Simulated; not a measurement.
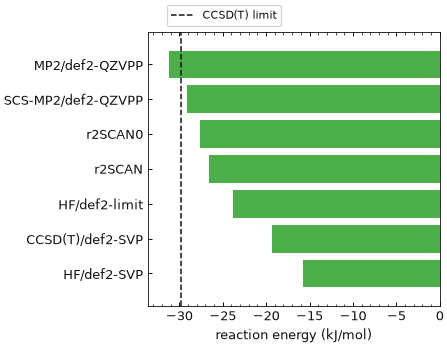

Electronic reaction energy of C₂H₈InN (C[NH][InH][CH3]) → C₂H₈InN (C[CH2][InH][NH2]) (SMILES in brackets) at several levels (functionals in def2-TZVPP unless a basis is named), isolated molecules at PBE0-D4 triple-zeta geometries, minima by their frequencies, no zero-point or thermal terms. The line is frozen-core CCSD(T) at the basis limit (MP2 extrapolated from triple and quadruple zeta, plus CCSD(T) less MP2 in a smaller set). The distance of MP2/def2-QZVPP, SCS-MP2/def2-QZVPP, CCSD(T)/def2-SVP and HF/def2-SVP to the limit includes basis error. Core potentials past Kr.

Q: What do zero-point energy and temperature add?

A: Zero-point change 0.9 kJ/mol; at 298.15 K and 1 bar the CCSD(T) limit plus thermal terms gives an enthalpy of reaction of −29.2 and a free energy of −26.6 kJ/mol (harmonic PBE0-D4 modes, ideal gas).

Q: Which level comes closest to the line (CCSD(T) limit), and which misses most?

A: Closest SCS-MP2/def2-QZVPP (−29.1 kJ/mol), against −29.8 kJ/mol; farthest HF/def2-SVP (−15.7 kJ/mol).

Known limits of this run: outer-core shells are correlated without core-valence functions, which makes the correlated values less sure; spin-orbit coupling is left out, and with In it can shift these values; one conformer of each flexible molecule.
